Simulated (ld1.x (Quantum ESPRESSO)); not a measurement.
**Potentials for Tm that differ in a few settings**

Aim: generate and test one potential in full, then change a few of its settings and see what happens to hardness, ghosts and transferability.

The numbers are computed with ld1.x (Quantum ESPRESSO) 7.5 (PBEsol, fully relativistic, spin-unpolarised reference atom).

### 1 The atom and the settings

Typed settings, in words:

```
element                 : thulium (Tm, Z = 69)
type                    : PAW
frozen core             : [Kr] 4d10 4f12
valence charge          : 11
reference configuration : 5s2 5p6 5d0 6s0 6p0 (charge +3)
partial waves           : 5s (bound): rcut 1.55, rcutus 1.90 bohr; 6s (bound, empty): rcut 1.55, rcutus 1.90 bohr; 5p (bound): rcut 2.50, rcutus 2.80 bohr; 6p (bound, empty): rcut 2.50, rcutus 2.80 bohr; 5d (bound, empty): rcut 1.85, rcutus 2.60 bohr; 5d channel at -1.25 Ry: rcut 1.85, rcutus 2.60 bohr
local potential         : all-electron potential smoothed inside 2.30 bohr (lloc = -1)
core correction         : Bessel-smoothed model core, default radius (core density twice the valence density)
augmentation charge     : BESSEL, radius 1.40 bohr
```

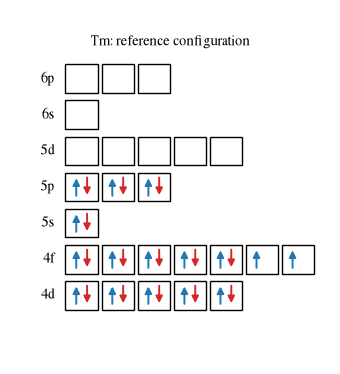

The outer shells as boxes. The arrows follow Hund's rule for the drawing; the calculation itself is spin-unpolarised.

The nodes and maxima of the atom's own shells, from an earlier all-electron run, set the scale for the radii.

All-electron outer shells of the reference configuration (PBEsol, scalar-relativistic, ld1.x):

```csv
shell,level (eV),outermost node (bohr),outermost maximum (bohr)
5s,-83.93,0.59,1.08
5p,-56.29,0.63,1.23
4f,-35.79,–,0.49
5d,-24.98,0.71,1.68
6s,-23.76,1.43,2.69
6p,-17.70,1.68,3.25
5f,-8.86,1.11,4.12
```

### 2 The first potential

The input, Tm.in:

```
 &input
   title='Tm', zed=69., rel=2, dft='PBESOL', iswitch=3,
   config='[Xe] 4f12 5d0 6s0 6p0', rel_dist='average',
   nld=5, rlderiv=3.05, eminld=-8.0, emaxld=5.0, deld=0.04
 /
 &inputp
   pseudotype=3, lpaw=.true., tm=.true., lloc=-1, rcloc=2.30,
   nlcc=.true., new_core_ps=.true.,
   which_augfun='BESSEL', rmatch_augfun=1.40,
   file_pseudopw='Tm.UPF', file_wfcaegen='ae.wfc', file_wfcncgen='nc.wfc', file_beta='beta', file_chi='chi', file_wfcusgen='us.wfc'
 /
6
5S  1  0   2.00   0.00  1.55  1.90  0.0
6S  2  0   0.00   0.00  1.55  1.90  0.0
5P  2  1   6.00   0.00  2.50  2.80  0.0
6P  3  1   0.00   0.00  2.50  2.80  0.0
5D  3  2   0.00   0.00  1.85  2.60  0.0
5D  3  2   0.00  -1.25  1.85  2.60  0.0
 &test
   configts(1)='5s2 5p6 5d0 6s0 6p0'
 /
```

Started as:

```console
ld1.x < Tm.in > Tm.out
```

Output in Tm.out (without the banner and most projector matrices):

```text
     Program LD1 v.7.5
     --------------------------- All-electron run ----------------------------

     Tm
     dirac relativistic calculation

     atomic number is 69.00
     dft =PBESOL   lsd =0 sic =0 latt =0  beta=0.20 tr2=1.0E-14
     Exchange-correlation= PBESOL
                           (   1   4  10   8   0   0   0)
     mesh =1269 r(mesh) = 101.07810 a.u. xmin = -7.00 dx = 0.01250
     1 Ry =  13.60569312 eV, c = 137.03599908

     n l j   nl                  e(Ry)          e(Ha)          e(eV)
     Spin orbit split results
     1 0 0.5 1S 1( 2.00)     -4353.2689     -2176.6345    -59229.2411
     2 0 0.5 2S 1( 2.00)      -736.1008      -368.0504    -10015.1615
     2 1 0.5 2P 1( 2.00)      -701.7383      -350.8691     -9547.6355
     2 1 1.5 2P 1( 4.00)      -629.7372      -314.8686     -8568.0110
     3 0 0.5 3S 1( 2.00)      -167.3616       -83.6808     -2277.0711
     3 1 0.5 3P 1( 2.00)      -152.2469       -76.1234     -2071.4244
     3 1 1.5 3P 1( 4.00)      -137.0468       -68.5234     -1864.6165
     4 0 0.5 4S 1( 2.00)       -34.9405       -17.4703      -475.3901
     4 1 0.5 4P 1( 2.00)       -28.8638       -14.4319      -392.7121
     4 1 1.5 4P 1( 4.00)       -25.4189       -12.7094      -345.8413
     3 2 1.5 3D 1( 4.00)      -111.2597       -55.6298     -1513.7648
     3 2 2.5 3D 1( 6.00)      -107.9373       -53.9687     -1468.5620
     5 0 0.5 5S 1( 2.00)        -6.1578        -3.0789       -83.7817
     5 1 0.5 5P 1( 2.00)        -4.4637        -2.2318       -60.7316
     5 1 1.5 5P 1( 4.00)        -4.0018        -2.0009       -54.4466
     4 2 1.5 4D 1( 4.00)       -15.4198        -7.7099      -209.7965
     4 2 2.5 4D 1( 6.00)       -14.7915        -7.3957      -201.2484
     4 3 2.5 4F 1( 5.14)        -2.6788        -1.3394       -36.4473
     4 3 3.5 4F 1( 6.86)        -2.5851        -1.2926       -35.1726
     5 2 1.5 5D 1( 0.00)        -1.8588        -0.9294       -25.2901
     5 2 2.5 5D 1( 0.00)        -1.8180        -0.9090       -24.7349
     6 0 0.5 6S 1( 0.00)        -1.7449        -0.8725       -23.7411
     6 1 0.5 6P 1( 0.00)        -1.3543        -0.6771       -18.4260
     6 1 1.5 6P 1( 0.00)        -1.2787        -0.6393       -17.3975
     Averaged results
     1 0     1S 1( 2.00)     -4353.2689     -2176.6345    -59229.2411
     2 0     2S 1( 2.00)      -736.1008      -368.0504    -10015.1615
     2 1     2P 1( 6.00)      -653.7375      -326.8688     -8894.5525
     3 0     3S 1( 2.00)      -167.3616       -83.6808     -2277.0711
     3 1     3P 1( 6.00)      -142.1135       -71.0567     -1933.5525
     4 0     4S 1( 2.00)       -34.9405       -17.4703      -475.3901
     4 1     4P 1( 6.00)       -26.5672       -13.2836      -361.4649
     3 2     3D 1(10.00)      -109.2663       -54.6331     -1486.6431
     5 0     5S 1( 2.00)        -6.1578        -3.0789       -83.7817
     5 1     5P 1( 6.00)        -4.1557        -2.0779       -56.5416
     4 2     4D 1(10.00)       -15.0428        -7.5214      -204.6676
     4 3     4F 1(12.00)        -2.6253        -1.3126       -35.7189
     5 2     5D 1( 0.00)        -1.8343        -0.9172       -24.9570
     6 0     6S 1( 0.00)        -1.7449        -0.8725       -23.7411
     6 1     6P 1( 0.00)        -1.3039        -0.6519       -17.7403

     final scf error:  4.7E-15 reached in  26 iterations

     Etot =  -27152.458350 Ry,  -13576.229175 Ha, -369428.015846 eV

     Ekin =   30070.782696 Ry,   15035.391348 Ha,  409133.841337 eV
     Encl =  -67161.218755 Ry,  -33580.609377 Ha, -913774.932146 eV
     Eh   =   10501.043866 Ry,    5250.521933 Ha,  142873.980316 eV
     Exc  =    -563.066158 Ry,    -281.533079 Ha,   -7660.905353 eV

     normalization and overlap integrals

     s(1S/1S) =  1.000000  <r> =   0.0200  <r2> =    0.0005  r(max) =   0.0126
     s(2S/2S) =  1.000000  <r> =   0.0843  <r2> =    0.0085  r(max) =   0.0718
     s(2P/2P) =  1.000000  <r> =   0.0701  <r2> =    0.0061  r(max) =   0.0545
     s(2P/2P) =  1.000000  <r> =   0.0775  <r2> =    0.0073  r(max) =   0.0603
     s(3S/3S) =  1.000000  <r> =   0.2206  <r2> =    0.0557  r(max) =   0.2026
     s(3P/3P) =  1.000000  <r> =   0.2103  <r2> =    0.0515  r(max) =   0.1903
     s(3P/3P) =  1.000000  <r> =   0.2242  <r2> =    0.0583  r(max) =   0.2051
     s(4S/4S) =  1.000000  <r> =   0.4975  <r2> =    0.2797  r(max) =   0.4623
     s(4P/4P) =  1.000000  <r> =   0.5058  <r2> =    0.2915  r(max) =   0.4681
     s(4P/4P) =  1.000000  <r> =   0.5376  <r2> =    0.3291  r(max) =   0.4921
     s(3D/3D) =  1.000000  <r> =   0.1973  <r2> =    0.0458  r(max) =   0.1618
     s(3D/3D) =  1.000000  <r> =   0.2016  <r2> =    0.0477  r(max) =   0.1638
     s(5S/5S) =  1.000000  <r> =   1.2076  <r2> =    1.6394  r(max) =   1.0815
     s(5P/5P) =  1.000000  <r> =   1.3432  <r2> =    2.0428  r(max) =   1.1804
     s(5P/5P) =  1.000000  <r> =   1.4405  <r2> =    2.3483  r(max) =   1.2566
     s(4D/4D) =  1.000000  <r> =   0.5638  <r2> =    0.3693  r(max) =   0.4983
     s(4D/4D) =  1.000000  <r> =   0.5750  <r2> =    0.3840  r(max) =   0.5045
     s(4F/4F) =  1.000000  <r> =   0.7419  <r2> =    0.7172  r(max) =   0.4921
     s(4F/4F) =  1.000000  <r> =   0.7551  <r2> =    0.7452  r(max) =   0.4921
     s(5D/5D) =  1.000000  <r> =   2.0322  <r2> =    4.7710  r(max) =   1.6543
     s(5D/5D) =  1.000000  <r> =   2.0752  <r2> =    4.9707  r(max) =   1.6962
     s(6S/6S) =  1.000000  <r> =   2.9259  <r2> =    9.5382  r(max) =   2.6936
     s(6P/6P) =  1.000000  <r> =   3.3834  <r2> =   12.7801  r(max) =   3.0907
     s(6P/6P) =  1.000000  <r> =   3.5593  <r2> =   14.1395  r(max) =   3.2900

     ------------------------ End of All-electron run ------------------------

     --------------------- Generating PAW atomic setup --------------------

      Generating local potential from pseudized AE potential:
      Matching radius rcloc =   2.3000

      Local pseudo, rcloc= 2.318 Estimated cut-off energy=     4.28 Ry

      Computing core charge for nlcc:

       r > 0.97 : true rho core
      Core charge pseudized with two Bessel functions
      Integrated core pseudo-charge :  25.31

     Fully relativistic calculation: |psi|^2

     Wfc 5S LC norm =  0.99967292 SC norm =  0.00032708 missing  0.00000001
     Speed at rcutus      0.620 a.u.,  v/c =  0.004525,  (v/c)^2 = -0.00002047

     Wfc 6S LC norm =  0.99993467 SC norm =  0.00006285 missing  0.00000248
     Speed at rcutus      0.699 a.u.,  v/c =  0.005103,  (v/c)^2 =  0.00002605

     Wfc 5P LC norm =  0.99973736 SC norm =  0.00026263 missing  0.00000002
     Speed at rcutus      0.214 a.u.,  v/c =  0.001561,  (v/c)^2 = -0.00000244

     Wfc 5P LC norm =  0.99977040 SC norm =  0.00022951 missing  0.00000008
     Speed at rcutus      0.244 a.u.,  v/c =  0.001781,  (v/c)^2 = -0.00000317

     Wfc 6P LC norm =  0.99994906 SC norm =  0.00005051 missing  0.00000043
     Speed at rcutus      0.657 a.u.,  v/c =  0.004798,  (v/c)^2 =  0.00002302

     Wfc 6P LC norm =  0.99995275 SC norm =  0.00004252 missing  0.00000473
     Speed at rcutus      0.635 a.u.,  v/c =  0.004636,  (v/c)^2 =  0.00002149

     Wfc 5D LC norm =  0.99988779 SC norm =  0.00011212 missing  0.00000009
     Speed at rcutus      0.490 a.u.,  v/c =  0.003575,  (v/c)^2 =  0.00001278

     Wfc 5D LC norm =  0.99989239 SC norm =  0.00010586 missing  0.00000175
     Speed at rcutus      0.513 a.u.,  v/c =  0.003747,  (v/c)^2 =  0.00001404
      Wfc-us  5S rcutus= 1.898  Estimated cut-off energy=    15.25 Ry
      Wfc-us  6S rcutus= 1.898  Estimated cut-off energy=    30.87 Ry
      Wfc-us  5P rcutus= 2.832  Estimated cut-off energy=    11.29 Ry
      Wfc-us  5P rcutus= 2.832  Estimated cut-off energy=    11.15 Ry
      Wfc-us  6P rcutus= 2.832  Estimated cut-off energy=     9.02 Ry
      Wfc-us  6P rcutus= 2.832  Estimated cut-off energy=     8.79 Ry
      Wfc-us  5D rcutus= 2.627  Estimated cut-off energy=    17.02 Ry
      Wfc-us  5D rcutus= 2.627  Estimated cut-off energy=    16.98 Ry
      Wfc-us  5D rcutus= 2.627  Estimated cut-off energy=    22.06 Ry
      Wfc-us  5D rcutus= 2.627  Estimated cut-off energy=    21.09 Ry

     Required augmentation: BESSEL   radius:    1.400000
     Suggested rho cutoff for augmentation:  50.21 Ry

     Estimated PAW energy = -626.074069 Ryd

     The PAW screened D coefficients
     4.42313     2.84465     0.00000     0.00000     0.00000     0.00000
     0.00000     0.00000     0.00000     0.00000
     2.84465     1.47402     0.00000     0.00000     0.00000     0.00000
     0.00000     0.00000     0.00000     0.00000
     0.00000     0.00000    -3.14858     0.00000    -0.97799     0.00000
     0.00000     0.00000     0.00000     0.00000
     0.00000     0.00000     0.00000    -2.25400     0.00000    -0.87505
     0.00000     0.00000     0.00000     0.00000
     0.00000     0.00000    -0.97799     0.00000     0.30267     0.00000
     0.00000     0.00000     0.00000     0.00000
     0.00000     0.00000     0.00000    -0.87505     0.00000     0.13505
     0.00000     0.00000     0.00000     0.00000
     0.00000     0.00000     0.00000     0.00000     0.00000     0.00000
    -0.44650     0.00000    -0.25886     0.00000
     0.00000     0.00000     0.00000     0.00000     0.00000     0.00000
     0.00000    -0.36984     0.00000    -0.22094
     0.00000     0.00000     0.00000     0.00000     0.00000     0.00000
    -0.25886     0.00000    -0.15116     0.00000
     0.00000     0.00000     0.00000     0.00000     0.00000     0.00000
     0.00000    -0.22094     0.00000    -0.13041

     The PAW descreened D coefficients (US)
    -0.66135    -0.71890     0.00000     0.00000     0.00000     0.00000
     0.00000     0.00000     0.00000     0.00000
    -0.71890    -0.83707     0.00000     0.00000     0.00000     0.00000
     0.00000     0.00000     0.00000     0.00000
     0.00000     0.00000     4.68013     0.00000     2.38978     0.00000
     0.00000     0.00000     0.00000     0.00000
     0.00000     0.00000     0.00000     4.13694     0.00000     2.32681
     0.00000     0.00000     0.00000     0.00000
     0.00000     0.00000     2.38978     0.00000     0.45992     0.00000
     0.00000     0.00000     0.00000     0.00000
     0.00000     0.00000     0.00000     2.32681     0.00000     0.66154
     0.00000     0.00000     0.00000     0.00000
     0.00000     0.00000     0.00000     0.00000     0.00000     0.00000
     1.48949     0.00000     0.98541     0.00000
     0.00000     0.00000     0.00000     0.00000     0.00000     0.00000
     0.00000     1.31577     0.00000     0.90314
     0.00000     0.00000     0.00000     0.00000     0.00000     0.00000
     0.98541     0.00000     0.64738     0.00000
     0.00000     0.00000     0.00000     0.00000     0.00000     0.00000
     0.00000     0.90314     0.00000     0.61706

     ------------------- End of pseudopotential generation -------------------

     [... the all-electron block is printed once more ...]


     Computing logarithmic derivative in   3.03334

       Warning: n=3, l=1 expected 1 nodes, found 0
       Setting wfc to zero for this iteration
       (This warning will only be printed once per wavefunction)

       Zero norm: self consistency problem; state:  7 (l=  1, j=0.5)
     Computing logarithmic derivative in   3.03334
     Computing the partial wave expansion
     R is outside the sphere for l=    0 j= 0.50
     R is outside the sphere for l=    0 j= 0.50
     R is outside the sphere for l=    1 j= 0.50
     R is outside the sphere for l=    1 j= 0.50
     R is outside the sphere for l=    1 j= 1.50
     R is outside the sphere for l=    1 j= 1.50
     R is outside the sphere for l=    2 j= 1.50
     R is outside the sphere for l=    2 j= 1.50
     R is outside the sphere for l=    2 j= 2.50
     R is outside the sphere for l=    2 j= 2.50

     ---------------------- Testing the pseudopotential ----------------------

     Tm
     dirac relativistic calculation

     atomic number is 69.00   valence charge is 11.00
     dft = SLA  PW   PSX  PSC   lsd =0 sic =0 latt =0  beta=0.20 tr2=1.0E-14
     mesh =1269 r(mesh) = 101.07810 xmin = -7.00 dx = 0.01250

     n l  j  nl             e AE (Ry)       e PS (Ry)    De AE-PS (Ry)
     1 0 0.5 5S   1( 2.00)       -6.15784       -6.15784       -0.00000
     2 1 0.5 5P   1( 2.00)       -4.46369       -4.46369       -0.00000
     2 1 1.5 5P   1( 4.00)       -4.00175       -4.00175       -0.00000
     3 2 1.5 5D   1( 0.00)       -1.85879       -1.85879       -0.00000
     3 2 2.5 5D   1( 0.00)       -1.81798       -1.81798        0.00000
     2 0 0.5 6S   1( 0.00)       -1.74494       -1.74494        0.00000
     3 1 0.5 6P   1( 0.00)       -1.35429       -1.35429        0.00000
     3 1 1.5 6P   1( 0.00)       -1.27869       -1.27869        0.00000

     eps = 5.3E-15  iter =  3

     Etot =  -27152.458350 Ry,  -13576.229175 Ha, -369428.015846 eV
     Etotps =  -626.074068 Ry,    -313.037034 Ha,   -8518.171644 eV

     Ekin =     166.907202 Ry,      83.453601 Ha,    2270.888168 eV
     Encl =    -272.360683 Ry,    -136.180342 Ha,   -3705.655872 eV
     Ehrt =      42.445575 Ry,      21.222788 Ha,     577.501471 eV
     Ecxc =    -563.066162 Ry,    -281.533081 Ha,   -7660.905410 eV
     (Ecc =     -76.913502 Ry,     -38.456751 Ha,   -1046.461501 eV)

     ---------------------- End of pseudopotential test ----------------------
```

Wall time 4.5 s (1 thread, shared host). (Generation and the later configuration tests together.)

(Part 1 of 2 ends here.)
